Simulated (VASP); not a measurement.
# Run report: YbB2, geometry relaxation (part 1 of 6)

- system: YbB2 (Fm-3m, 3 atoms in the cell)
- method: Kohn-Sham DFT of a periodic cell, PBE, VASP PAW PBE potentials, recommended (VASP 6.6.1)

The structure was built on a prototype by a generator; it need not be a known phase. The run did not end well.

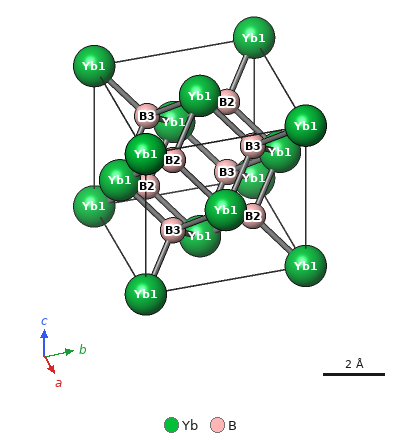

*The starting structure (ball-and-stick view of the cell 4 times as large as that of the calculation, set on its symmetry axes, seen at an oblique angle; atoms are numbered from 1 in the order of the input). An atom can appear more than once, as a periodic image.*

Near neighbours in the periodic cell (some may lie outside the picture): Yb has 8 B at 2.43 Å; B has 4 Yb at 2.43 Å.

## INCAR
```
SYSTEM = YbB2
PREC = Accurate
ENCUT = 600
EDIFF = 1E-6
ISMEAR = -1
SIGMA = 0.05
LREAL = .FALSE.
LASPH = .TRUE.
NELM = 100
ALGO = Fast
ISIF = 3
LWAVE = .FALSE.
LCHARG = .FALSE.
GGA = PE
IBRION = 2
NSW = 80
EDIFFG = -0.03
```

## KPOINTS
```
Automatic mesh
0
G
  5 5 5
  0 0 0
```

## POSCAR
```
YbB2
1.0
    0.0000000000      2.8010060250      2.8010060250
    2.8010060250      0.0000000000      2.8010060250
    2.8010060250      2.8010060250      0.0000000000
Yb B
1 2
Direct
    0.0000000000      0.0000000000      0.0000000000
    0.2500000000      0.2500000000      0.2500000000
    0.7500000000      0.7500000000      0.7500000000
```

Launch command:
```bash
cat potpaw_PBE.64/Yb/POTCAR potpaw_PBE.64/B/POTCAR > POTCAR
mpirun -np 1 vasp_std > vasp.out
```

## OSZICAR
```
N       E                     dE             d eps       ncg     rms          rms(c)
DAV:   1     0.166078736621E+03    0.16608E+03   -0.12346E+04   492   0.113E+04
DAV:   2     0.121351320647E+02   -0.15394E+03   -0.14724E+03   502   0.663E+02
DAV:   3    -0.129475260679E+02   -0.25083E+02   -0.23589E+02   537   0.176E+02
DAV:   4    -0.161241162437E+02   -0.31766E+01   -0.31078E+01   728   0.500E+01
DAV:   5    -0.163649556392E+02   -0.24084E+00   -0.23897E+00   744   0.146E+01    0.578E+01
RMM:   6    -0.382595546179E+02   -0.21895E+02   -0.72385E+01   526   0.421E+02    0.970E+02
RMM:   7    -0.416658054377E+02   -0.34063E+01   -0.30894E+01   648   0.126E+02    0.113E+03
RMM:   8    -0.133480555808E+02    0.28318E+02    0.16203E+00   621   0.844E+01    0.165E+03
RMM:   9    -0.584601383482E+01    0.75020E+01    0.51828E+02   591   0.133E+02    0.201E+03
RMM:  10    -0.717213007100E+02   -0.65875E+02   -0.85402E+01   625   0.142E+02    0.391E+02
RMM:  11    -0.232082425145E+02    0.48513E+02   -0.17379E+01   648   0.663E+01    0.415E+02
RMM:  12    -0.105333427735E+03   -0.82125E+02   -0.42734E+01   597   0.162E+02    0.396E+02
RMM:  13    -0.439493068307E+02    0.61384E+02   -0.52152E+01   685   0.789E+01    0.420E+02
RMM:  14     0.241416298307E+00    0.44191E+02   -0.42634E+01   667   0.329E+02    0.703E+02
RMM:  15     0.542775717583E+01    0.51863E+01    0.18768E+00   599   0.763E+01    0.567E+02
RMM:  16     0.666484027541E+01    0.12371E+01   -0.36415E+00   586   0.282E+01    0.542E+02
RMM:  17     0.117394109765E+02    0.50746E+01   -0.72695E+00   547   0.577E+01    0.587E+02
RMM:  18     0.737841567949E+01   -0.43610E+01   -0.82528E+00   565   0.502E+01    0.498E+02
RMM:  19    -0.229439131949E+01   -0.96728E+01   -0.23300E+01   649   0.757E+01    0.347E+02
RMM:  20    -0.445106697662E+01   -0.21567E+01   -0.14020E+01   638   0.298E+01    0.180E+02
RMM:  21    -0.616514621344E+01   -0.17141E+01   -0.61834E+00   636   0.229E+01    0.838E+01
RMM:  22    -0.769688117362E+01   -0.15317E+01   -0.33987E+00   607   0.237E+01    0.125E+02
RMM:  23    -0.819566380023E+01   -0.49878E+00   -0.30823E+00   629   0.146E+01    0.189E+02
RMM:  24    -0.786382089562E+01    0.33184E+00   -0.16573E+00   633   0.111E+01    0.218E+02
RMM:  25    -0.645779455461E+01    0.14060E+01   -0.53492E-01   598   0.140E+01    0.210E+02
RMM:  26    -0.558634414928E+01    0.87145E+00   -0.11719E+00   598   0.131E+01    0.215E+02
RMM:  27    -0.119098036184E+02   -0.63235E+01   -0.91878E+00   656   0.666E+01    0.292E+02
RMM:  28    -0.136168115902E+02   -0.17070E+01   -0.70602E+00   624   0.275E+01    0.324E+02
RMM:  29    -0.108102146773E+02    0.28066E+01   -0.12098E+00   606   0.209E+01    0.334E+02
RMM:  30    -0.271415005195E+01    0.80961E+01   -0.12822E+00   682   0.746E+01    0.257E+02
RMM:  31     0.505058245971E+00    0.32192E+01   -0.15075E+00   652   0.272E+01    0.243E+02
RMM:  32     0.852436317657E+01    0.80193E+01   -0.79120E+00   685   0.885E+01    0.150E+02
RMM:  33     0.102901785745E+02    0.17658E+01   -0.56515E+00   659   0.202E+01    0.105E+02
RMM:  34     0.102257105568E+02   -0.64468E-01   -0.17773E+00   654   0.905E+00    0.837E+01
RMM:  35     0.101144524321E+02   -0.11126E+00   -0.79067E-01   658   0.563E+00    0.729E+01
RMM:  36     0.107283632050E+02    0.61391E+00   -0.59997E-01   636   0.894E+00    0.412E+01
RMM:  37     0.111397818433E+02    0.41142E+00   -0.73376E-01   643   0.654E+00    0.187E+01
RMM:  38     0.112945085896E+02    0.15473E+00   -0.27210E-01   648   0.391E+00    0.966E+00
RMM:  39     0.114681187055E+02    0.17361E+00   -0.25709E-01   643   0.373E+00    0.763E+00
RMM:  40     0.123085617026E+02    0.84044E+00   -0.46818E-01   657   0.102E+01    0.164E+01
RMM:  41     0.131090268465E+02    0.80047E+00   -0.82053E-01   656   0.119E+01    0.109E+01
RMM:  42     0.134197469741E+02    0.31072E+00   -0.78094E-01   652   0.762E+00    0.173E+01
RMM:  43     0.135806215574E+02    0.16087E+00   -0.47603E-01   642   0.601E+00    0.317E+01
RMM:  44     0.136135812574E+02    0.32960E-01   -0.69679E-01   651   0.465E+00    0.684E+01
RMM:  45     0.135397666795E+02   -0.73815E-01   -0.20402E-01   633   0.377E+00    0.637E+01
RMM:  46     0.135036666764E+02   -0.36100E-01   -0.15939E-01   645   0.245E+00    0.531E+01
RMM:  47     0.134952666689E+02   -0.84000E-02   -0.13765E-01   668   0.206E+00    0.530E+01
RMM:  48     0.134803577004E+02   -0.14909E-01   -0.90290E-02   672   0.179E+00    0.276E+01
RMM:  49     0.135647091913E+02    0.84351E-01   -0.80322E-02   652   0.288E+00    0.820E+00
RMM:  50     0.136654822541E+02    0.10077E+00   -0.12899E-01   654   0.359E+00    0.611E+00
RMM:  51     0.137462683983E+02    0.80786E-01   -0.15630E-01   655   0.384E+00    0.152E+01
RMM:  52     0.137945318132E+02    0.48263E-01   -0.20186E-01   657   0.380E+00    0.105E+01
RMM:  53     0.138025875209E+02    0.80557E-02   -0.16491E-01   645   0.298E+00    0.298E+00
RMM:  54     0.137916450333E+02   -0.10942E-01   -0.15874E-01   647   0.240E+00    0.101E+01
RMM:  55     0.137778612222E+02   -0.13784E-01   -0.12262E-01   667   0.199E+00    0.139E+01
RMM:  56     0.137619389727E+02   -0.15922E-01   -0.76844E-02   632   0.194E+00    0.120E+00
RMM:  57     0.137666330448E+02    0.46941E-02   -0.42405E-02   638   0.175E+00    0.135E+01
RMM:  58     0.137722559954E+02    0.56230E-02   -0.66440E-02   656   0.210E+00    0.135E+01
RMM:  59     0.137667514313E+02   -0.55046E-02   -0.71637E-02   648   0.159E+00    0.528E+00
RMM:  60     0.137605619823E+02   -0.61894E-02   -0.19705E-02   622   0.149E+00    0.315E+00
RMM:  61     0.137597391986E+02   -0.82278E-03   -0.19567E-02   645   0.109E+00    0.352E+00
RMM:  62     0.137586958603E+02   -0.10433E-02   -0.16837E-02   641   0.991E-01    0.212E+00
RMM:  63     0.137567416547E+02   -0.19542E-02   -0.73902E-03   616   0.926E-01    0.965E-01
RMM:  64     0.137574874119E+02    0.74576E-03   -0.64863E-03   620   0.878E-01    0.250E+00
RMM:  65     0.137572593603E+02   -0.22805E-03   -0.57266E-03   638   0.774E-01    0.681E-01
RMM:  66     0.137565730554E+02   -0.68630E-03   -0.25641E-03   600   0.719E-01    0.199E+00
RMM:  67     0.137571203199E+02    0.54726E-03   -0.51507E-04   624   0.666E-01    0.305E+00
RMM:  68     0.137574196131E+02    0.29929E-03   -0.22250E-04   624   0.630E-01    0.332E+00
RMM:  69     0.137579336522E+02    0.51404E-03    0.11436E-03   637   0.601E-01    0.527E+00
RMM:  70     0.137585865240E+02    0.65287E-03    0.84081E-04   647   0.598E-01    0.425E+00
RMM:  71     0.137599283041E+02    0.13418E-02   -0.35666E-04   686   0.915E-01    0.132E+01
RMM:  72     0.137602236662E+02    0.29536E-03   -0.16874E-03   656   0.722E-01    0.852E-01
RMM:  73     0.137606350260E+02    0.41136E-03    0.13042E-03   648   0.647E-01    0.439E+00
RMM:  74     0.137610654759E+02    0.43045E-03    0.13750E-03   579   0.571E-01    0.683E-01
RMM:  75     0.137617040171E+02    0.63854E-03    0.32916E-03   604   0.572E-01    0.153E+00
RMM:  76     0.137622069391E+02    0.50292E-03    0.18454E-03   561   0.525E-01    0.730E-01
RMM:  77     0.137629870355E+02    0.78010E-03    0.44831E-03   590   0.487E-01    0.667E-01
RMM:  78     0.137635123577E+02    0.52532E-03    0.18197E-03   532   0.464E-01    0.498E-01
RMM:  79     0.137644108636E+02    0.89851E-03    0.53920E-03   520   0.456E-01    0.398E-01
RMM:  80     0.137649004765E+02    0.48961E-03    0.11634E-03   516   0.452E-01    0.360E-01
RMM:  81     0.137659266138E+02    0.10261E-02    0.63696E-03   551   0.444E-01    0.315E-01
RMM:  82     0.137663480490E+02    0.42144E-03    0.18861E-04   493   0.429E-01    0.281E-01
RMM:  83     0.137675015140E+02    0.11535E-02    0.73716E-03   514   0.431E-01    0.204E-01
RMM:  84     0.137678181622E+02    0.31665E-03   -0.11665E-03   481   0.423E-01    0.442E-01
RMM:  85     0.137691097439E+02    0.12916E-02    0.84583E-03   451   0.418E-01    0.605E-01
RMM:  86     0.137693082985E+02    0.19855E-03   -0.26719E-03   471   0.415E-01    0.677E-01
RMM:  87     0.137707589861E+02    0.14507E-02    0.97578E-03   446   0.414E-01    0.121E+00
RMM:  88     0.137707935561E+02    0.34570E-04   -0.46265E-03   449   0.403E-01    0.148E+00
RMM:  89     0.137724252803E+02    0.16317E-02    0.11259E-02   440   0.406E-01    0.176E+00
RMM:  90     0.137722774783E+02   -0.14780E-03   -0.67947E-03   441   0.408E-01    0.195E+00
RMM:  91     0.137741062094E+02    0.18287E-02    0.12904E-02   431   0.407E-01    0.190E+00
RMM:  92     0.137737328860E+02   -0.37332E-03   -0.93600E-03   449   0.407E-01    0.264E+00
RMM:  93     0.137757530371E+02    0.20202E-02    0.14524E-02   465   0.419E-01    0.275E+00
RMM:  94     0.137751503549E+02   -0.60268E-03   -0.12066E-02   430   0.405E-01    0.233E+00
RMM:  95     0.137773853847E+02    0.22350E-02    0.16330E-02   445   0.418E-01    0.226E+00
RMM:  96     0.137765087648E+02   -0.87662E-03   -0.15071E-02   437   0.414E-01    0.323E+00
RMM:  97     0.137789254602E+02    0.24167E-02    0.17896E-02   444   0.419E-01    0.364E+00
RMM:  98     0.137777854172E+02   -0.11400E-02   -0.18067E-02   431   0.407E-01    0.397E+00
RMM:  99     0.137803912538E+02    0.26058E-02    0.19452E-02   423   0.418E-01    0.408E+00
RMM: 100     0.137790054591E+02   -0.13858E-02   -0.20976E-02   420   0.412E-01
   1 F= 0.13779005E+02 E0= 0.13789511E+02  d E =0.137790E+02
       N       E                     dE             d eps       ncg     rms          rms(c)
DAV:   1    -0.288801761095E+02   -0.42661E+02   -0.20495E+02   482   0.150E+02    0.822E+01
RMM:   2    -0.475412834963E+02   -0.18661E+02   -0.70902E+01   546   0.992E+01    0.182E+02
RMM:   3    -0.134587377865E+02    0.34083E+02   -0.12726E+01   616   0.442E+01    0.335E+02
RMM:   4    -0.139607408925E+02   -0.50200E+00   -0.58350E+00   511   0.443E+01    0.193E+02
RMM:   5    -0.107029453887E+02    0.32578E+01   -0.11451E+01   612   0.552E+01    0.424E+02
RMM:   6    -0.115014433308E+02   -0.79850E+00   -0.77205E+00   644   0.227E+01    0.521E+02
RMM:   7    -0.120598430860E+02   -0.55840E+00   -0.54503E+00   647   0.205E+01    0.607E+02
RMM:   8    -0.125621351238E+02   -0.50229E+00   -0.44240E+00   634   0.182E+01    0.765E+02
RMM:   9    -0.127830372047E+02   -0.22090E+00   -0.25001E+00   636   0.164E+01    0.811E+02
RMM:  10    -0.129838763094E+02   -0.20084E+00   -0.19521E+00   629   0.128E+01    0.850E+02
RMM:  11    -0.131033337361E+02   -0.11946E+00   -0.11809E+00   626   0.112E+01    0.872E+02
RMM:  12    -0.131875687222E+02   -0.84235E-01   -0.84999E-01   622   0.940E+00    0.890E+02
RMM:  13    -0.132339657225E+02   -0.46397E-01   -0.54975E-01   615   0.827E+00    0.901E+02
RMM:  14    -0.132684461317E+02   -0.34480E-01   -0.43102E-01   623   0.709E+00    0.911E+02
RMM:  15    -0.132883421131E+02   -0.19896E-01   -0.33614E-01   618   0.620E+00    0.919E+02
RMM:  16    -0.134045487116E+02   -0.11621E+00   -0.24715E-01   629   0.633E+00    0.900E+02
RMM:  17    -0.135146506490E+02   -0.11010E+00   -0.17215E-01   604   0.781E+00    0.861E+02
RMM:  18    -0.136675522520E+02   -0.15290E+00   -0.39778E-01   628   0.113E+01    0.802E+02
RMM:  19    -0.138431797782E+02   -0.17563E+00   -0.66922E-01   629   0.106E+01    0.711E+02
RMM:  20    -0.138009551982E+02    0.42225E-01   -0.31989E-01   610   0.531E+00    0.673E+02
RMM:  21    -0.136909370562E+02    0.11002E+00   -0.17082E-01   542   0.459E+00    0.645E+02
RMM:  22    -0.135178533064E+02    0.17308E+00   -0.75608E-02   537   0.460E+00    0.583E+02
RMM:  23    -0.133613152502E+02    0.15654E+00   -0.17170E-01   605   0.502E+00    0.496E+02
RMM:  24    -0.132196955003E+02    0.14162E+00   -0.23859E-01   642   0.566E+00    0.398E+02
RMM:  25    -0.130988405167E+02    0.12085E+00   -0.17279E-01   639   0.576E+00    0.301E+02
RMM:  26    -0.130210713622E+02    0.77769E-01   -0.17384E-01   631   0.535E+00    0.218E+02
RMM:  27    -0.129699420218E+02    0.51129E-01   -0.13136E-01   626   0.525E+00    0.148E+02
RMM:  28    -0.129420570641E+02    0.27885E-01   -0.85277E-02   613   0.468E+00    0.939E+01
RMM:  29    -0.129296635446E+02    0.12394E-01   -0.59662E-02   598   0.395E+00    0.547E+01
RMM:  30    -0.129273829432E+02    0.22806E-02   -0.53799E-02   584   0.319E+00    0.296E+01
RMM:  31    -0.129264151311E+02    0.96781E-03   -0.18031E-02   594   0.242E+00    0.136E+01
RMM:  32    -0.129259949617E+02    0.42017E-03   -0.53336E-03   609   0.175E+00    0.547E+00
RMM:  33    -0.129254984349E+02    0.49653E-03   -0.10736E-03   619   0.132E+00    0.160E+00
RMM:  34    -0.129247865069E+02    0.71193E-03    0.74625E-04   625   0.106E+00    0.133E-01
RMM:  35    -0.129237563023E+02    0.10302E-02    0.23465E-03   619   0.919E-01    0.718E-01
RMM:  36    -0.129224581992E+02    0.12981E-02    0.29919E-03   631   0.832E-01    0.876E-01
RMM:  37    -0.129208062046E+02    0.16520E-02    0.38704E-03   626   0.783E-01    0.712E-01
RMM:  38    -0.129188898971E+02    0.19163E-02    0.30895E-03   627   0.756E-01    0.318E-01
RMM:  39    -0.129167250047E+02    0.21649E-02    0.12169E-03   614   0.742E-01    0.575E-01
RMM:  40    -0.129144130190E+02    0.23120E-02   -0.26298E-03   615   0.741E-01    0.873E-01
RMM:  41    -0.129120685025E+02    0.23445E-02   -0.79824E-03   606   0.748E-01    0.585E-01
RMM:  42    -0.129097626112E+02    0.23059E-02   -0.12089E-02   596   0.755E-01    0.391E-01
RMM:  43    -0.129080368892E+02    0.17257E-02   -0.13844E-02   555   0.746E-01    0.150E+00
RMM:  44    -0.129072326663E+02    0.80422E-03   -0.22360E-02   544   0.700E-01    0.137E+00
RMM:  45    -0.129063607657E+02    0.87190E-03   -0.29330E-02   520   0.687E-01    0.143E+00
RMM:  46    -0.129046991497E+02    0.16616E-02   -0.27629E-02   526   0.712E-01    0.223E+00
RMM:  47    -0.129017596825E+02    0.29395E-02   -0.21961E-02   496   0.743E-01    0.207E+00
RMM:  48    -0.128963949800E+02    0.53647E-02   -0.79829E-03   511   0.800E-01    0.493E-01
RMM:  49    -0.128871262541E+02    0.92687E-02    0.14800E-02   528   0.862E-01    0.126E+00
RMM:  50    -0.128717642343E+02    0.15362E-01    0.47822E-02   499   0.101E+00    0.378E+00
RMM:  51    -0.128477793280E+02    0.23985E-01    0.85259E-02   545   0.123E+00    0.805E+00
RMM:  52    -0.128119030737E+02    0.35876E-01    0.11917E-01   503   0.159E+00    0.140E+01
RMM:  53    -0.127616206996E+02    0.50282E-01    0.12321E-01   552   0.213E+00    0.231E+01
RMM:  54    -0.126989821949E+02    0.62639E-01    0.39787E-02   571   0.287E+00    0.329E+01
RMM:  55    -0.126387684617E+02    0.60214E-01   -0.22135E-01   595   0.371E+00    0.375E+01
RMM:  56    -0.125906671466E+02    0.48101E-01   -0.49162E-01   575   0.436E+00    0.354E+01
RMM:  57    -0.125417515970E+02    0.48916E-01   -0.47105E-01   671   0.473E+00    0.303E+01
RMM:  58    -0.125070391337E+02    0.34712E-01   -0.47926E-01   673   0.472E+00    0.203E+01
RMM:  59    -0.125039694240E+02    0.30697E-02   -0.54309E-01   678   0.414E+00    0.127E+01
RMM:  60    -0.125284277791E+02   -0.24458E-01   -0.56347E-01   666   0.328E+00    0.857E+00
RMM:  61    -0.125636774649E+02   -0.35250E-01   -0.50305E-01   657   0.250E+00    0.847E+00
RMM:  62    -0.125987741262E+02   -0.35097E-01   -0.41907E-01   553   0.185E+00    0.152E+00
RMM:  63    -0.126283790106E+02   -0.29605E-01   -0.32784E-01   484   0.144E+00    0.110E+00
RMM:  64    -0.126522271988E+02   -0.23848E-01   -0.25612E-01   494   0.122E+00    0.657E+00
RMM:  65    -0.126703038169E+02   -0.18077E-01   -0.19424E-01   528   0.105E+00    0.147E+01
RMM:  66    -0.126841662809E+02   -0.13862E-01   -0.15268E-01   512   0.976E-01    0.256E+01
RMM:  67    -0.126947928394E+02   -0.10627E-01   -0.12048E-01   592   0.896E-01    0.338E+01
RMM:  68    -0.127033981506E+02   -0.86053E-02   -0.10029E-01   585   0.828E-01    0.429E+01
RMM:  69    -0.127104508837E+02   -0.70527E-02   -0.84152E-02   532   0.715E-01    0.486E+01
RMM:  70    -0.127164038860E+02   -0.59530E-02   -0.72685E-02   508   0.651E-01    0.541E+01
RMM:  71    -0.127214402985E+02   -0.50364E-02   -0.62987E-02   410   0.575E-01    0.564E+01
RMM:  72    -0.127257508593E+02   -0.43106E-02   -0.55097E-02   482   0.620E-01    0.591E+01
RMM:  73    -0.127294311792E+02   -0.36803E-02   -0.48605E-02   409   0.510E-01    0.583E+01
RMM:  74    -0.127325495060E+02   -0.31183E-02   -0.42828E-02   412   0.490E-01    0.554E+01
RMM:  75    -0.127352710664E+02   -0.27216E-02   -0.38363E-02   401   0.482E-01    0.499E+01
RMM:  76    -0.127376314088E+02   -0.23603E-02   -0.33996E-02   407   0.451E-01    0.471E+01
RMM:  77    -0.127396049537E+02   -0.19735E-02   -0.30864E-02   633   0.514E-01    0.381E+01
RMM:  78    -0.127413677397E+02   -0.17628E-02   -0.27527E-02   611   0.473E-01    0.240E+01
RMM:  79    -0.127429794526E+02   -0.16117E-02   -0.25228E-02   614   0.454E-01    0.134E+01
RMM:  80    -0.127444200906E+02   -0.14406E-02   -0.22633E-02   477   0.440E-01    0.537E+00
RMM:  81    -0.127457502662E+02   -0.13302E-02   -0.20949E-02   463   0.418E-01    0.117E+00
RMM:  82    -0.127469423689E+02   -0.11921E-02   -0.18921E-02   558   0.421E-01    0.128E+00
RMM:  83    -0.127480127389E+02   -0.10704E-02   -0.17576E-02   448   0.423E-01    0.955E-01
RMM:  84    -0.127489633815E+02   -0.95064E-03   -0.15914E-02   474   0.395E-01    0.145E+00
RMM:  85    -0.127498493778E+02   -0.88600E-03   -0.14893E-02   454   0.353E-01    0.430E+00
RMM:  86    -0.127506402923E+02   -0.79091E-03   -0.13579E-02   401   0.325E-01    0.612E+00
RMM:  87    -0.127514086917E+02   -0.76840E-03   -0.12945E-02   657   0.519E-01    0.534E+00
RMM:  88    -0.127520756714E+02   -0.66698E-03   -0.11745E-02   494   0.339E-01    0.664E+00
RMM:  89    -0.127526898235E+02   -0.61415E-03   -0.11055E-02   402   0.302E-01    0.766E+00
RMM:  90    -0.127532474898E+02   -0.55767E-03   -0.10194E-02   372   0.285E-01    0.793E+00
RMM:  91    -0.127537782319E+02   -0.53074E-03   -0.96486E-03   405   0.294E-01    0.639E+00
RMM:  92    -0.127542209743E+02   -0.44274E-03   -0.89780E-03   413   0.327E-01    0.237E+00
RMM:  93    -0.127546554714E+02   -0.43450E-03   -0.85745E-03   513   0.360E-01    0.974E+00
RMM:  94    -0.127550627318E+02   -0.40726E-03   -0.79521E-03   425   0.303E-01    0.111E+01
RMM:  95    -0.127554444709E+02   -0.38174E-03   -0.75451E-03   398   0.283E-01    0.108E+01
RMM:  96    -0.127557862880E+02   -0.34182E-03   -0.70903E-03   484   0.334E-01    0.537E+00
RMM:  97    -0.127561289329E+02   -0.34264E-03   -0.67546E-03   505   0.300E-01    0.687E+00
RMM:  98    -0.127564434371E+02   -0.31450E-03   -0.62941E-03   372   0.238E-01    0.454E+00
RMM:  99    -0.127567412984E+02   -0.29786E-03   -0.59888E-03   311   0.225E-01    0.338E+00
RMM: 100    -0.127570166092E+02   -0.27531E-03   -0.56300E-03   303   0.226E-01
   2 F= -.12757017E+02 E0= -.12753690E+02  d E =-.265360E+02
       N       E                     dE             d eps       ncg     rms          rms(c)
DAV:   1    -0.214915774398E+02   -0.87348E+01   -0.72993E+01   481   0.425E+02    0.206E+02
RMM:   2    -0.216617962358E+02   -0.17022E+00   -0.58637E+01   512   0.138E+02    0.480E+01
RMM:   3    -0.383353019041E+02   -0.16674E+02   -0.60440E+01   609   0.327E+02    0.596E+02
RMM:   4    -0.176750099825E+00    0.38159E+02    0.56199E+01   601   0.113E+02    0.565E+03
RMM:   5     0.397767069712E+02    0.39953E+02    0.13995E+02   530   0.387E+02    0.635E+03
RMM:   6    -0.775453119332E+01   -0.47531E+02   -0.11704E+02   603   0.261E+02    0.126E+03
RMM:   7     0.234815262099E+02    0.31236E+02   -0.47508E-01   543   0.221E+02    0.113E+03
RMM:   8    -0.696342113479E+02   -0.93116E+02   -0.12695E+02   668   0.506E+02    0.533E+02
```

Cost: the PBE cell relaxation behind this (3 atoms in its input) was stopped at its time limit after 33 min of wall time on one MPI rank of AMD EPYC 7R43 (Zen 3). The host was shared, so the time is rough.
